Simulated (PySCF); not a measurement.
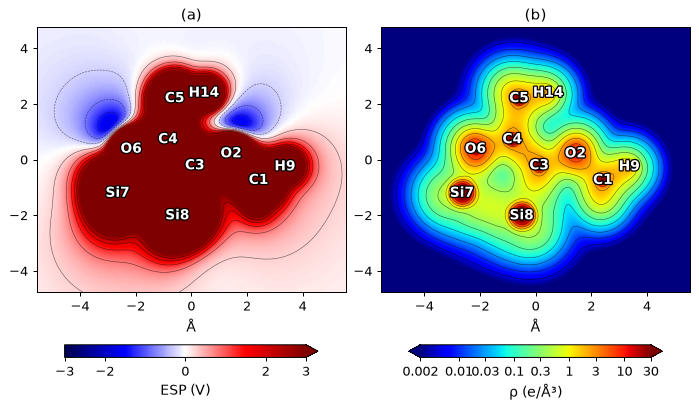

C₄H₁₀O₂Si₂ (SMILES COC1=C(C)O[SiH2][SiH2]1). (a) molecular electrostatic potential; (b) electron density on the plane of atoms C4, C5 and H14.

Geometry: GFN2-xTB.

These are results of PBE0/pcSseg-1, SCF density, gas phase, non-relativistic in PySCF, not measurements.

```xyz
18

C    -2.4369   -0.9994    0.0112
O    -1.5633    0.0426    0.3470
C    -0.2718   -0.0751   -0.1384
C     0.4988    1.0277   -0.1429
C     0.0552    2.3852    0.3005
O     1.7957    0.9804   -0.5593
Si    2.4842   -0.4175   -1.0931
Si    0.5806   -1.6542   -0.7373
H    -3.3857   -0.7652    0.4929
H    -2.0721   -1.9658    0.3760
H    -2.5883   -1.0650   -1.0721
H     0.6396    2.7060    1.1623
H     0.2146    3.1072   -0.4997
H    -0.9961    2.3518    0.5679
H     3.6552   -0.6051   -0.2377
H     2.9111   -0.1337   -2.4630
H    -0.1173   -2.2253   -1.8990
H     0.5876   -2.6881    0.3082
```

What does the map show?

The plane passes through C, O, Si and H nuclei. C–C (1.35 Å): ρ at the midpoint is about 2.3 e/Å³. C–O (1.36 Å): ρ is about 2.2 e/Å³ halfway, with its minimum of 1.9 e/Å³ about 0.5 Å from C. Si–O (1.65 Å): ρ at the midpoint is about 1.1 e/Å³. C–Si (1.89 Å): ρ at the midpoint is about 0.91 e/Å³. Si–Si (2.30 Å): the density is about 0.67 e/Å³ at the midpoint. Outside the dense part of the molecule the potential is most negative (−1.7 V) near O6.

Run time: the PBE0/pcSseg-1 NMR shielding run behind this (18 atoms in its input) took 81 s of wall time on one thread of Arm Neoverse N1, with a peak memory of 0.9 GiB. The host was shared, so the time is rough.
